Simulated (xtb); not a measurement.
**CH3AlFGa (SMILES [F][Al]1[CH2][GaH]1): levels of theory compared**

We compute a comparison of 3 runs (GFN-FF, GFN2-xTB, GFN1-xTB) of CH3AlFGa. 

The calculation is run with xtb 6.7.1.

## (1) Starting point

CH3AlFGa: 7 atoms, total charge 0, spin state singlet. As SMILES, `[F][Al]1[CH2][GaH]1`. Geometry: a GFN2-xTB relaxation, a rough one for these elements and not checked as a minimum.

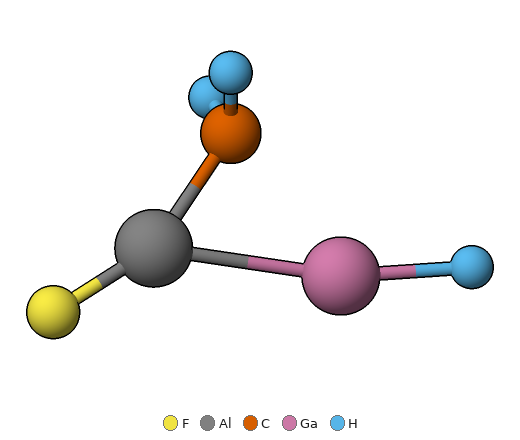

The structure, seen from a chosen angle (fluorine yellow, aluminium grey, carbon orange, gallium pink, hydrogen blue).

## (2) Energy and gradient at GFN-FF (run 1)

start.xyz reads:

```xyz
7

F     -0.76661    -2.75626     1.04130
Al    -0.31847    -1.24083     0.52261
C      0.70995     0.40461     0.48563
Ga    -0.98686     0.47728    -1.27719
H      1.78162     0.27396     0.25470
H      0.69893     1.00972     1.40799
H     -1.11855     1.83152    -2.43505
```

Command:

```
$ xtb start.xyz --chrg 0 --gff --grad > xtb.out
```

What it wrote:

```text
* xtb version 6.7.1
[...]
         ::                     SUMMARY                     ::
         :::::::::::::::::::::::::::::::::::::::::::::::::::::
         :: total energy              -0.678600501023 Eh    ::
         :: gradient norm              0.090270959882 Eh/a0 ::
         ::.................................................::
         :: bond energy               -0.672031501217 Eh    ::
         :: angle energy               0.004719554766 Eh    ::
         :: torsion energy             0.000590156903 Eh    ::
         :: repulsion energy           0.024872131152 Eh    ::
         :: electrostat energy        -0.034237219538 Eh    ::
         :: dispersion energy         -0.002518144915 Eh    ::
         :: HB energy                  0.000000000000 Eh    ::
         :: XB energy                  0.000000000000 Eh    ::
         :: bonded atm energy          0.000004521827 Eh    ::
         :: external energy            0.000000000000 Eh    ::
         :: add. restraining           0.000000000000 Eh    ::
         :: total charge               0.000000000000 e     ::
[...]
molecular dipole:
                 x           y           z       tot (Debye)
 q only:        0.325       1.278      -0.508       3.592
           -------------------------------------------------
          | TOTAL ENERGY               -0.678600501023 Eh   |
          | GRADIENT NORM               0.090270959882 Eh/α |
           -------------------------------------------------
########################################################################
[WARNING] Runtime exception occurred
-1- gfnff_setup: Could not read topology file.
########################################################################
[...]
```

Standard error:

```text
normal termination of xtb
```

Run time: 0.009 s. Hardware: 1 thread of Arm Neoverse V2, shared host.

## (3) Energy and forces at GFN2-xTB (run 2)

geom.xyz reads:

```xyz
7

F     -0.766610    -2.756260     1.041300
Al    -0.318470    -1.240830     0.522610
C      0.709950     0.404610     0.485630
Ga    -0.986860     0.477280    -1.277190
H      1.781620     0.273960     0.254700
H      0.698930     1.009720     1.407990
H     -1.118550     1.831520    -2.435050
```

Command:

```
$ xtb geom.xyz -c 0 --json --grad | tee xtb.out
```

What it wrote:

```text
* xtb version 6.7.1
[...]
          :  # basis functions                  31          :
[...]
          :  # electrons                        20          :
[...]
          :  Hamiltonian                  GFN2-xTB          :
[...]
          :  net charge                          0          :
          :  unpaired electrons                  0          :
[...]
   *** convergence criteria satisfied after 15 iterations ***
[...]
         ::                     SUMMARY                     ::
         :::::::::::::::::::::::::::::::::::::::::::::::::::::
         :: total energy             -10.667257892206 Eh    ::
         :: gradient norm              0.000318366772 Eh/a0 ::
         :: HOMO-LUMO gap              2.101651685564 eV    ::
         ::.................................................::
         :: SCC energy               -10.726256946914 Eh    ::
         :: -> isotropic ES            0.031227898970 Eh    ::
         :: -> anisotropic ES          0.007260277272 Eh    ::
         :: -> anisotropic XC         -0.003867149481 Eh    ::
         :: -> dispersion             -0.003541231257 Eh    ::
         :: repulsion energy           0.058999054708 Eh    ::
         :: add. restraining           0.000000000000 Eh    ::
         :: total charge              -0.000000000000 e     ::
         :::::::::::::::::::::::::::::::::::::::::::::::::::::
[...]
        10        2.0000           -0.3480055              -9.4697 (HOMO)
        11                         -0.2707713              -7.3681 (LUMO)
[...]
     #   Z          covCN         q      C6AA      α(0)
     1   9          0.672    -0.230    11.565     4.014
     2  13          2.402     0.360    99.867    20.840
     3   6          3.192    -0.253    34.242     9.543
     4  31          2.104     0.241   212.638    32.703
     5   1          0.923     0.046     2.367     2.406
     6   1          0.923     0.047     2.357     2.401
     7   1          0.711    -0.212    12.450     5.598
[...]
     #   Z sym  total        # sym  WBO       # sym  WBO       # sym  WBO
 ---------------------------------------------------------------------------
     1   9      1.352 --     2      1.265
     2  13      3.318 --     1      1.265     3      1.240     4      0.550
                             7      0.142
     3   6      3.772 --     2      1.240     6      0.906     5      0.903
                             4      0.601
     4  31      1.978 --     7      0.733     3      0.601     2      0.550
     5   1      0.998 --     3      0.903
     6   1      0.998 --     3      0.906
     7   1      0.950 --     4      0.733     2      0.142
 ---------------------------------------------------------------------------
[...]
molecular dipole:
                 x           y           z       tot (Debye)
 q only:       -0.007      -0.242       0.211
   full:        0.096      -0.362       0.403       1.398
molecular quadrupole (traceless):
[...]
          | TOTAL ENERGY              -10.667257892206 Eh   |
          | GRADIENT NORM               0.000318366772 Eh/α |
          | HOMO-LUMO GAP               2.101651685564 eV   |
           -------------------------------------------------
[...]
```

Standard error:

```text
normal termination of xtb
```

Run time: 0.021 s. Hardware: 1 thread of Arm Neoverse V2, shared host.

## (4) Energy and gradient at GFN1-xTB (run 3)

xtb.inp reads:

```
$chrg 0
$spin 0
$end
```

input.xyz reads:

```xyz
7
start
F     -0.766610    -2.756260     1.041300
Al    -0.318470    -1.240830     0.522610
C      0.709950     0.404610     0.485630
Ga    -0.986860     0.477280    -1.277190
H      1.781620     0.273960     0.254700
H      0.698930     1.009720     1.407990
H     -1.118550     1.831520    -2.435050
```

Command:

```
$ xtb input.xyz --grad --input xtb.inp --gfn 1 --json > input.out
```

What it wrote:

```text
* xtb version 6.7.1
[...]
          :  # basis functions                  34          :
[...]
          :  # electrons                        20          :
[...]
          :  Hamiltonian                  GFN1-xTB          :
[...]
          :  net charge                          0          :
          :  unpaired electrons                  0          :
[...]
   *** convergence criteria satisfied after 11 iterations ***
[...]
         ::                     SUMMARY                     ::
         :::::::::::::::::::::::::::::::::::::::::::::::::::::
         :: total energy             -11.451294485776 Eh    ::
         :: gradient norm              0.035129159259 Eh/a0 ::
         :: HOMO-LUMO gap              2.051282094094 eV    ::
         ::.................................................::
         :: SCC energy               -11.499764878629 Eh    ::
         :: -> electrostatic           0.034411444239 Eh    ::
         :: repulsion energy           0.050248926810 Eh    ::
         :: dispersion energy         -0.001778533957 Eh    ::
         :: halogen bond corr.         0.000000000000 Eh    ::
         :: add. restraining           0.000000000000 Eh    ::
         :: total charge               0.000000000000 e     ::
         :::::::::::::::::::::::::::::::::::::::::::::::::::::
[...]
        10        2.0000           -0.3681216             -10.0171 (HOMO)
        11                         -0.2927384              -7.9658 (LUMO)
[...]
     #   Z sym  total        # sym  WBO       # sym  WBO       # sym  WBO
 ---------------------------------------------------------------------------
     1   9      1.137 --     2      1.039
     2  13      2.987 --     3      1.057     1      1.039     4      0.701
     3   6      3.703 --     2      1.057     6      0.921     5      0.918
                             4      0.626
     4  31      2.154 --     7      0.782     2      0.701     3      0.626
     5   1      0.996 --     3      0.918
     6   1      0.996 --     3      0.921
     7   1      0.959 --     4      0.782
 ---------------------------------------------------------------------------
[...]
          | TOTAL ENERGY              -11.451294485776 Eh   |
          | GRADIENT NORM               0.035129159259 Eh/α |
          | HOMO-LUMO GAP               2.051282094094 eV   |
           -------------------------------------------------
[...]
```

Standard error:

```text
normal termination of xtb
```

Run time: 0.017 s. Hardware: 1 thread of Arm Neoverse V2, shared host.

## (5) The series

| run | level | energy (Eh) | dipole moment (D) | dispersion energy (kJ/mol) | largest force (eV/Å) | wall time |
| --- | --- | --- | --- | --- | --- | --- |
| 1 | GFN-FF | -0.678601 | 3.59 | -6.61 | 2.960 | 0.009 s |
| 2 | GFN2-xTB | -10.667258 | 1.40 | -9.30 | 0.012 | 0.021 s |
| 3 | GFN1-xTB | -11.451294 | 1.55 | -4.67 | 1.321 | 0.017 s |

## (6) Outcome

```
                       quantity         value
            run 3: total energy  -11.45129 Eh
           run 3: dipole moment        1.55 D
             run 3: HOMO energy     -10.02 eV
             run 3: LUMO energy      -7.97 eV
           run 3: HOMO–LUMO gap       2.05 eV
       run 3: dispersion energy  -4.67 kJ/mol
run 3: largest force on an atom    1.321 eV/Å
```

The dipole moment runs from 1.40 D (GFN2-xTB) to 3.59 D (GFN-FF). All runs together took 0.047 s, the longest 0.021 s.
